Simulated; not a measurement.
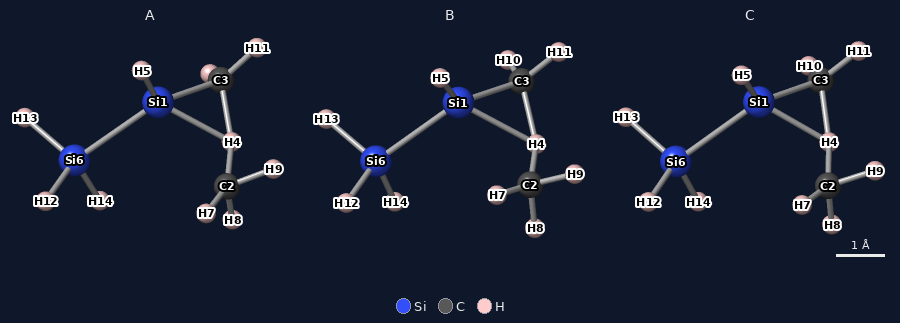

3 geometries from one constrained relaxation of C$_{2}$H$_{10}$Si$_{2}$, in shuffled order. The picture is a ball-and-stick view, seen at a tilt.

The reaction that was planned forms C2–H4 and breaks Si1–C2, C3–H4 (atoms numbered from 1 in input order).

Level of theory: RKS PBE0-D4/def2-SVP. (held fixed: the distance between atoms 2 (C) and 4 (H), the distance between atoms 1 (Si) and 2 (C), the distance between atoms 3 (C) and 4 (H), counting from 1; force threshold 0.04 eV/Å; at most 150 steps)

Question: Order the frames from highest to lowest energy.

Answer: B, C, A. They are steps 0, 2, 6, at +31.9 kJ/mol, +3.94 kJ/mol relative to the last. H7 moves most after the best rigid fit: 0.45 Å. Largest moves by element: H 0.45 Å, C 0.10 Å, Si 0.04 Å. Some distances before and after: Si1–H4 1.956 → 1.833 Å, Si1–Si6 2.303 → 2.335 Å, Si6–H14 1.463 → 1.495 Å, Si6–H13 1.468 → 1.496 Å. Among the angles between lasting bonds that change: H4–C2–H7 139.1° → 158.7°, H4–C2–H8 96.3° → 82.4°, H4–C2–H9 98.7° → 86.5°. Over 6 geometry steps the energy falls by 31.9 kJ/mol. The largest force component left free by the constraints goes from 0.88 to 0.031 eV/Å. Cost: 7 s on 8 threads of Arm Neoverse V2, on a shared host.
